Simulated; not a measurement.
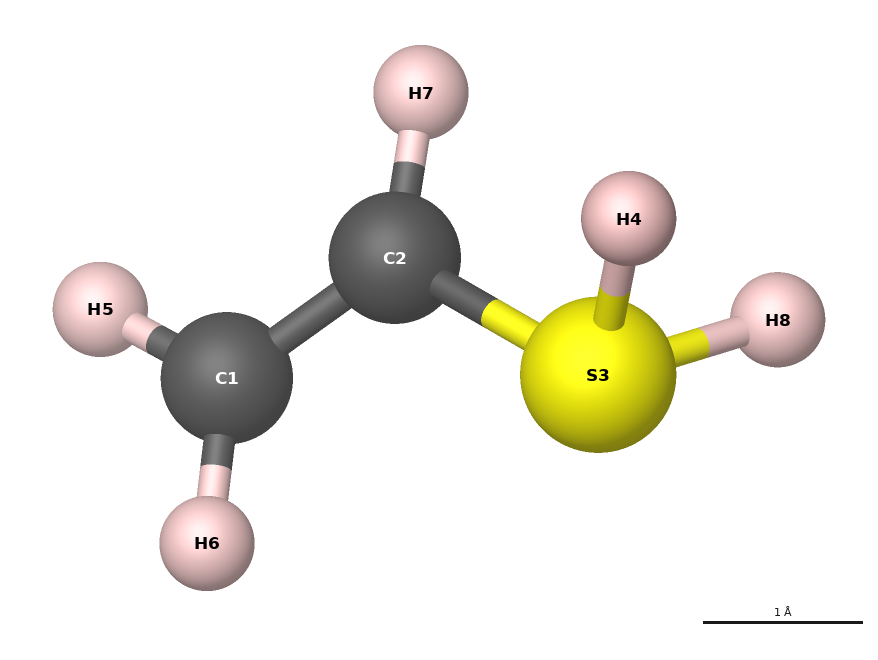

State: charge +1, singlet. Computed geometry: PBE-D4/def2-SVP optimisation. No frequency run is at hand to confirm it as a minimum.

Give these bond angles: C2–C1–H5, C2–C1–H6, H5–C1–H6, C1–C2–S3, C1–C2–H7, S3–C2–H7, C2–S3–H4, H4–S3–H8.

```json
{"angle": "C2–C1–H5", "degrees": "118.6"}
{"angle": "C2–C1–H6", "degrees": "123.8"}
{"angle": "H5–C1–H6", "degrees": "117.5"}
{"angle": "C1–C2–S3", "degrees": "117.5"}
{"angle": "C1–C2–H7", "degrees": "126.2"}
{"angle": "S3–C2–H7", "degrees": "116.3"}
{"angle": "C2–S3–H4", "degrees": "101.2"}
{"angle": "H4–S3–H8", "degrees": "93.0"}
```

Timing: the calculation behind this (8 atoms in its input) took 16 s on 2 threads of Arm Neoverse V2. The host was shared, and the program was a development build.
